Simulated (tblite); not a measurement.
## Geometry relaxation of C$_{4}$H$_{8}$N$_{2}$Si

System: C$_{4}$H$_{8}$N$_{2}$Si, SMILES Cc1cnn([SiH3])c1.
Method: GFN2-xTB geometry optimisation, gas phase (tblite 0.8.0).

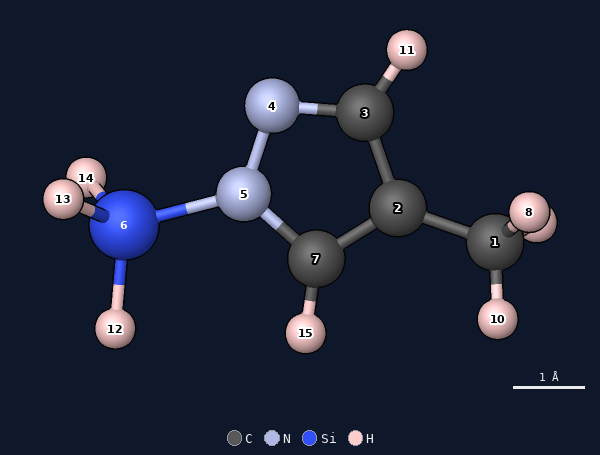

Fig. 1: The input geometry (ball-and-stick view, seen at a tilt; atoms are numbered from 1 in the order of the input).

**Input file**
```
{"job": {"xc": "GFN2-xTB", "basis": "xTB", "kind": "relax"}, "charge": 0, "multiplicity": 1}
C     -2.535100    -0.062600    -0.426200
C     -1.155400    -0.054800     0.063000
C     -0.702800    -0.216700     1.410700
N      0.616600    -0.160800     1.513600
N      1.042500     0.012700     0.262100
Si     2.755100     0.145000    -0.173700
C      0.018200     0.087900    -0.653700
H     -3.168800     0.591200     0.197300
H     -2.951800    -1.076300    -0.397800
H     -2.600700     0.302700    -1.452100
H     -1.312200    -0.357700     2.297700
H      2.902200     0.338100    -1.642000
H      3.393800     1.318100     0.504700
H      3.510800    -1.095400     0.182400
H      0.183300     0.236600    -1.707800
```

The first line tells a small driver script what to run in tblite; the rest is the geometry in Å.

Launch command:
```bash
OMP_NUM_THREADS=1 python <driver script> task.json out
```

**Output**
```
step      E/eV     max force
  0    -550.44905    1.770
  1    -550.53519    0.877
  2    -550.56533    0.550
  3    -550.57878    0.312
  4    -550.58363    0.193
  5    -550.59217    0.276
  6    -550.59985    0.326
  7    -550.60657    0.251
  8    -550.61041    0.170
  9    -550.61319    0.175
 10    -550.61514    0.108
 11    -550.61628    0.078
 12    -550.61701    0.067
 13    -550.61769    0.088
 14    -550.61841    0.078
 15    -550.61896    0.065
 16    -550.61930    0.054
 17    -550.61962    0.056
 18    -550.62013    0.066
 19    -550.62085    0.086
 20    -550.62165    0.076
 21    -550.62231    0.052
 22    -550.62284    0.071
 23    -550.62336    0.083
 24    -550.62384    0.071
 25    -550.62416    0.045
 26    -550.62437    0.048
 27    -550.62456    0.045
 28    -550.62471    0.034
 29    -550.62481    0.027
 30    -550.62486    0.021
 31    -550.62491    0.024
 32    -550.62499    0.026
 33    -550.62507    0.021
 34    -550.62513    0.018
 35    -550.62518    0.019
 36    -550.62521    0.017
 37    -550.62524    0.016
 38    -550.62527    0.012
 39    -550.62530    0.012
 40    -550.62532    0.009
 41    -550.62533    0.007
 42    -550.62533    0.005
 43    -550.62533    0.004
 44    -550.62534    0.003
```

**Trajectory as extended XYZ (Å, eV, eV/Å), 12 frames, from step=0 to step=44**
```
15
Properties=species:S:1:pos:R:3:forces:R:3 step=0 energy=-550.44905
C    -2.5351   -0.0626   -0.4262   -1.0160   0.1840  -0.0550
C    -1.1554   -0.0548    0.0630    1.3890  -0.0570   0.5690
C    -0.7028   -0.2167    1.4107   -0.0680   0.0740   0.0920
N     0.6166   -0.1608    1.5136   -1.1770  -0.0750  -0.6340
N     1.0425    0.0127    0.2621    1.0850   0.2780  -1.3700
Si    2.7551    0.1450   -0.1737    0.7690   0.0420   0.2260
C     0.0182    0.0879   -0.6537   -0.3380  -0.1540   1.0950
H    -3.1688    0.5912    0.1973    0.1820  -0.3150  -0.1700
H    -2.9518   -1.0763   -0.3978    0.0150   0.1790   0.0340
H    -2.6007    0.3027   -1.4521    0.1000  -0.0670   0.0540
H    -1.3122   -0.3577    2.2977    0.2060   0.0570  -0.3430
H     2.9022    0.3381   -1.6420   -0.3390  -0.0560   0.4050
H     3.3938    1.3181    0.5047   -0.4260  -0.4470  -0.1790
H     3.5108   -1.0954    0.1824   -0.4620   0.3980  -0.0350
H     0.1833    0.2366   -1.7078    0.0810  -0.0420   0.3120
15
Properties=species:S:1:pos:R:3:forces:R:3 step=4 energy=-550.58363
C    -2.5463   -0.0592   -0.4258   -0.0380   0.0080   0.0030
C    -1.1452   -0.0568    0.0730    0.1240   0.0240  -0.0380
C    -0.7016   -0.2118    1.4047    0.1380   0.0010   0.0060
N     0.6094   -0.1625    1.4796    0.1420  -0.0090   0.0340
N     1.0705    0.0211    0.2256    0.0020   0.0020  -0.0730
Si    2.7923    0.1471   -0.1676   -0.1540  -0.0160   0.0160
C     0.0197    0.0862   -0.6358   -0.0470   0.0130  -0.0410
H    -3.1687    0.5818    0.1967   -0.0190  -0.0310   0.0130
H    -2.9546   -1.0696   -0.3951   -0.0330   0.0090   0.0160
H    -2.5945    0.2999   -1.4512    0.0460  -0.0070  -0.0090
H    -1.3033   -0.3554    2.2865    0.1480   0.0270  -0.0990
H     2.8782    0.3349   -1.6183   -0.1800   0.0000   0.0140
H     3.3708    1.3009    0.5019   -0.0650   0.0990   0.1420
H     3.4859   -1.0817    0.1857   -0.0690  -0.1330   0.1220
H     0.1829    0.2328   -1.6820    0.0050   0.0130  -0.1060
15
Properties=species:S:1:pos:R:3:forces:R:3 step=8 energy=-550.61041
C    -2.5428   -0.0586   -0.4216    0.0570  -0.0160   0.0360
C    -1.1338   -0.0533    0.0707   -0.0010  -0.0050  -0.0400
C    -0.6636   -0.2083    1.3935   -0.1430  -0.0260   0.0230
N     0.6454   -0.1633    1.4581   -0.0610   0.0260  -0.0510
N     1.0777    0.0235    0.1988    0.0060  -0.0140  -0.0180
Si    2.7903    0.1452   -0.1552    0.0980   0.0100  -0.0080
C     0.0210    0.0911   -0.6511    0.0150   0.0060  -0.0820
H    -3.1745    0.5733    0.2015    0.0580   0.0480  -0.0170
H    -2.9629   -1.0648   -0.3895    0.0690  -0.0210  -0.0030
H    -2.5801    0.2966   -1.4504   -0.0140   0.0000   0.0640
H    -1.2631   -0.3489    2.2685    0.0290  -0.0210   0.1660
H     2.8159    0.3338   -1.6049    0.0050   0.0090  -0.0460
H     3.3357    1.3108    0.5366   -0.0470  -0.0410   0.0400
H     3.4480   -1.1038    0.2207   -0.0550   0.0220   0.0530
H     0.1824    0.2346   -1.6977   -0.0170   0.0230  -0.1160
15
Properties=species:S:1:pos:R:3:forces:R:3 step=12 energy=-550.61701
C    -2.5377   -0.0600   -0.4178   -0.0250   0.0070  -0.0220
C    -1.1298   -0.0535    0.0655   -0.0130  -0.0090   0.0130
C    -0.6662   -0.2097    1.3912    0.0280   0.0070  -0.0080
N     0.6443   -0.1608    1.4472    0.0170  -0.0050  -0.0050
N     1.0782    0.0230    0.1882   -0.0190   0.0100  -0.0170
Si    2.7953    0.1458   -0.1556   -0.0600  -0.0020  -0.0060
C     0.0222    0.0921   -0.6640   -0.0300  -0.0140   0.0180
H    -3.1662    0.5779    0.2016    0.0370   0.0090   0.0230
H    -2.9540   -1.0673   -0.3875    0.0300  -0.0150   0.0190
H    -2.5790    0.2965   -1.4437   -0.0200   0.0100  -0.0360
H    -1.2474   -0.3498    2.2841    0.0460   0.0050  -0.0490
H     2.8039    0.3348   -1.6072    0.0610   0.0040  -0.0070
H     3.3216    1.3087    0.5526   -0.0080  -0.0230   0.0210
H     3.4319   -1.1075    0.2382   -0.0130   0.0170   0.0260
H     0.1786    0.2379   -1.7148   -0.0320  -0.0020   0.0300
15
Properties=species:S:1:pos:R:3:forces:R:3 step=16 energy=-550.61930
C    -2.5384   -0.0597   -0.4198    0.0070   0.0000   0.0180
C    -1.1318   -0.0549    0.0643    0.0080   0.0110   0.0080
C    -0.6622   -0.2092    1.3878    0.0080  -0.0070   0.0100
N     0.6477   -0.1601    1.4399    0.0160   0.0060  -0.0070
N     1.0748    0.0246    0.1797    0.0110  -0.0040  -0.0140
Si    2.7894    0.1459   -0.1578    0.0300   0.0020   0.0050
C     0.0167    0.0902   -0.6675    0.0050   0.0130  -0.0160
H    -3.1557    0.5819    0.2064   -0.0290  -0.0170  -0.0010
H    -2.9446   -1.0708   -0.3827   -0.0380   0.0200   0.0000
H    -2.5833    0.2976   -1.4465   -0.0140  -0.0180   0.0150
H    -1.2332   -0.3498    2.2846   -0.0250  -0.0030   0.0020
H     2.8136    0.3360   -1.6090    0.0540   0.0020   0.0010
H     3.3126    1.3015    0.5639   -0.0070  -0.0020   0.0080
H     3.4210   -1.1043    0.2517   -0.0070  -0.0010   0.0070
H     0.1690    0.2390   -1.7168   -0.0200   0.0000  -0.0340
15
Properties=species:S:1:pos:R:3:forces:R:3 step=20 energy=-550.62165
C    -2.5392   -0.0593   -0.4151   -0.0240  -0.0140   0.0150
C    -1.1308   -0.0526    0.0662   -0.0130  -0.0100  -0.0740
C    -0.6531   -0.2100    1.3866   -0.0060   0.0300  -0.0580
N     0.6574   -0.1579    1.4286   -0.0200  -0.0170  -0.0390
N     1.0750    0.0257    0.1640   -0.0040   0.0180  -0.0130
Si    2.7922    0.1466   -0.1586    0.0130   0.0000  -0.0340
C     0.0119    0.0932   -0.6767   -0.0120  -0.0020   0.0010
H    -3.1567    0.5796    0.2124   -0.0330   0.0230   0.0080
H    -2.9503   -1.0678   -0.3764   -0.0110  -0.0250   0.0190
H    -2.5940    0.2918   -1.4441    0.0240   0.0080   0.0430
H    -1.2260   -0.3508    2.2824    0.0150  -0.0030   0.0150
H     2.8508    0.3382   -1.6107    0.0270  -0.0060   0.0470
H     3.3014    1.2944    0.5802    0.0160   0.0470   0.0160
H     3.4077   -1.1028    0.2698    0.0210  -0.0440   0.0020
H     0.1494    0.2399   -1.7305    0.0050  -0.0040   0.0520
15
Properties=species:S:1:pos:R:3:forces:R:3 step=24 energy=-550.62384
C    -2.5467   -0.0614   -0.4070   -0.0160   0.0010  -0.0020
C    -1.1338   -0.0526    0.0597   -0.0090  -0.0010   0.0350
C    -0.6477   -0.2071    1.3770   -0.0090  -0.0250   0.0160
N     0.6630   -0.1580    1.4111   -0.0020   0.0180   0.0080
N     1.0748    0.0298    0.1454   -0.0110  -0.0070  -0.0080
Si    2.7986    0.1467   -0.1579   -0.0090  -0.0060   0.0700
C     0.0056    0.0958   -0.6868   -0.0050  -0.0030  -0.0220
H    -3.1635    0.5810    0.2195    0.0100  -0.0040   0.0030
H    -2.9584   -1.0700   -0.3653    0.0020  -0.0060   0.0220
H    -2.6006    0.2884   -1.4349   -0.0220   0.0130  -0.0150
H    -1.2128   -0.3516    2.2785    0.0260   0.0060  -0.0230
H     2.8930    0.3395   -1.6055    0.0060  -0.0020   0.0120
H     3.2927    1.2950    0.5973    0.0000  -0.0070  -0.0230
H     3.3982   -1.1084    0.2864    0.0030   0.0090  -0.0210
H     0.1331    0.2409   -1.7393    0.0350   0.0140  -0.0540
15
Properties=species:S:1:pos:R:3:forces:R:3 step=28 energy=-550.62471
C    -2.5509   -0.0623   -0.4042    0.0130   0.0030  -0.0020
C    -1.1356   -0.0528    0.0577    0.0110  -0.0010  -0.0320
C    -0.6454   -0.2088    1.3730    0.0050   0.0110  -0.0140
N     0.6648   -0.1555    1.4036    0.0000  -0.0050  -0.0120
N     1.0725    0.0308    0.1364    0.0020   0.0050  -0.0020
Si    2.7987    0.1458   -0.1502   -0.0050   0.0000  -0.0230
C     0.0017    0.0962   -0.6946    0.0060  -0.0010   0.0010
H    -3.1649    0.5814    0.2236    0.0070  -0.0020   0.0090
H    -2.9612   -1.0716   -0.3567    0.0000   0.0120   0.0020
H    -2.6076    0.2884   -1.4323   -0.0270  -0.0140   0.0040
H    -1.2047   -0.3515    2.2766   -0.0150  -0.0050   0.0140
H     2.9106    0.3392   -1.5978   -0.0040  -0.0040   0.0250
H     3.2898    1.2958    0.6013    0.0030   0.0070   0.0060
H     3.3954   -1.1106    0.2901    0.0040  -0.0050   0.0020
H     0.1324    0.2435   -1.7485    0.0020   0.0000   0.0220
15
Properties=species:S:1:pos:R:3:forces:R:3 step=32 energy=-550.62499
C    -2.5515   -0.0621   -0.4031   -0.0120  -0.0020   0.0010
C    -1.1352   -0.0531    0.0538   -0.0050   0.0060   0.0130
C    -0.6448   -0.2079    1.3698   -0.0060  -0.0070   0.0030
N     0.6654   -0.1554    1.3993   -0.0030   0.0020   0.0120
N     1.0725    0.0319    0.1325    0.0060  -0.0050   0.0070
Si    2.7992    0.1456   -0.1485    0.0140   0.0000   0.0180
C     0.0017    0.0965   -0.6979    0.0070   0.0040  -0.0020
H    -3.1632    0.5811    0.2274    0.0100   0.0050   0.0080
H    -2.9623   -1.0705   -0.3524   -0.0020  -0.0100   0.0070
H    -2.6164    0.2858   -1.4313   -0.0100   0.0000  -0.0060
H    -1.2030   -0.3519    2.2753    0.0000   0.0030  -0.0260
H     2.9183    0.3386   -1.5931   -0.0040   0.0020  -0.0230
H     3.2884    1.2963    0.6043   -0.0020  -0.0050   0.0020
H     3.3943   -1.1118    0.2925   -0.0010   0.0020   0.0030
H     0.1321    0.2448   -1.7506    0.0070   0.0030  -0.0190
15
Properties=species:S:1:pos:R:3:forces:R:3 step=36 energy=-550.62521
C    -2.5528   -0.0624   -0.4025    0.0040  -0.0030   0.0030
C    -1.1345   -0.0521    0.0505    0.0030   0.0000  -0.0090
C    -0.6456   -0.2079    1.3667    0.0030  -0.0020  -0.0050
N     0.6644   -0.1555    1.3989    0.0020   0.0010  -0.0070
N     1.0738    0.0319    0.1327   -0.0030   0.0010  -0.0060
Si    2.8014    0.1455   -0.1462   -0.0070   0.0010  -0.0150
C     0.0039    0.0974   -0.6999   -0.0020   0.0020  -0.0010
H    -3.1592    0.5821    0.2320   -0.0020   0.0010  -0.0010
H    -2.9631   -1.0711   -0.3480    0.0010  -0.0020   0.0120
H    -2.6259    0.2834   -1.4312    0.0080   0.0030   0.0080
H    -1.2046   -0.3520    2.2706   -0.0170  -0.0010   0.0000
H     2.9190    0.3383   -1.5926   -0.0010   0.0000   0.0050
H     3.2884    1.2971    0.6063    0.0020  -0.0050   0.0040
H     3.3950   -1.1129    0.2938    0.0010   0.0050   0.0050
H     0.1355    0.2463   -1.7530    0.0070  -0.0010   0.0080
15
Properties=species:S:1:pos:R:3:forces:R:3 step=40 energy=-550.62532
C    -2.5533   -0.0630   -0.4010    0.0010   0.0040   0.0030
C    -1.1340   -0.0518    0.0480    0.0000  -0.0050   0.0040
C    -0.6456   -0.2084    1.3644   -0.0040   0.0040   0.0010
N     0.6643   -0.1554    1.3972   -0.0030  -0.0060   0.0020
N     1.0739    0.0321    0.1311   -0.0020   0.0040   0.0030
Si    2.8015    0.1456   -0.1469   -0.0020   0.0000   0.0080
C     0.0044    0.0983   -0.7017    0.0010  -0.0030  -0.0030
H    -3.1575    0.5827    0.2343   -0.0020  -0.0010   0.0000
H    -2.9633   -1.0718   -0.3427    0.0030   0.0070   0.0020
H    -2.6290    0.2827   -1.4294    0.0030  -0.0060   0.0000
H    -1.2083   -0.3521    2.2667    0.0050  -0.0010  -0.0070
H     2.9206    0.3383   -1.5925    0.0000   0.0010  -0.0050
H     3.2884    1.2956    0.6086    0.0000  -0.0040  -0.0020
H     3.3951   -1.1119    0.2963    0.0000   0.0040   0.0000
H     0.1383    0.2471   -1.7542    0.0010   0.0020  -0.0070
15
Properties=species:S:1:pos:R:3:forces:R:3 step=44 energy=-550.62534
C    -2.5532   -0.0627   -0.4007    0.0000   0.0000   0.0000
C    -1.1338   -0.0520    0.0478    0.0000   0.0020  -0.0020
C    -0.6458   -0.2083    1.3641    0.0000  -0.0010  -0.0010
N     0.6641   -0.1558    1.3972    0.0000   0.0000  -0.0010
N     1.0737    0.0323    0.1312    0.0000  -0.0010  -0.0010
Si    2.8013    0.1456   -0.1467    0.0000   0.0000  -0.0020
C     0.0046    0.0982   -0.7022    0.0000   0.0000   0.0010
H    -3.1575    0.5829    0.2346    0.0000   0.0020  -0.0010
H    -2.9631   -1.0714   -0.3418   -0.0010   0.0000   0.0020
H    -2.6289    0.2820   -1.4293    0.0010  -0.0020  -0.0010
H    -1.2087   -0.3524    2.2659   -0.0010  -0.0020   0.0020
H     2.9203    0.3384   -1.5926   -0.0010   0.0000   0.0020
H     3.2886    1.2952    0.6087    0.0010   0.0010   0.0000
H     3.3952   -1.1115    0.2966    0.0010   0.0000   0.0010
H     0.1388    0.2475   -1.7548   -0.0010   0.0000   0.0020
```

**Key numbers**

```json
{"quantity": "outcome", "value": "converged"}
{"quantity": "total energy", "value": "−550.6253 eV"}
{"quantity": "hardware", "value": "1 CPU thread, shared host"}
{"quantity": "peak memory", "value": "0.18 GiB"}
```

Run time: the GFN2-xTB geometry optimisation behind this (15 atoms in its input) took 0.21 s (wall time) on one thread of AMD EPYC 9R45. The machine was shared with other jobs, which can slow a run.
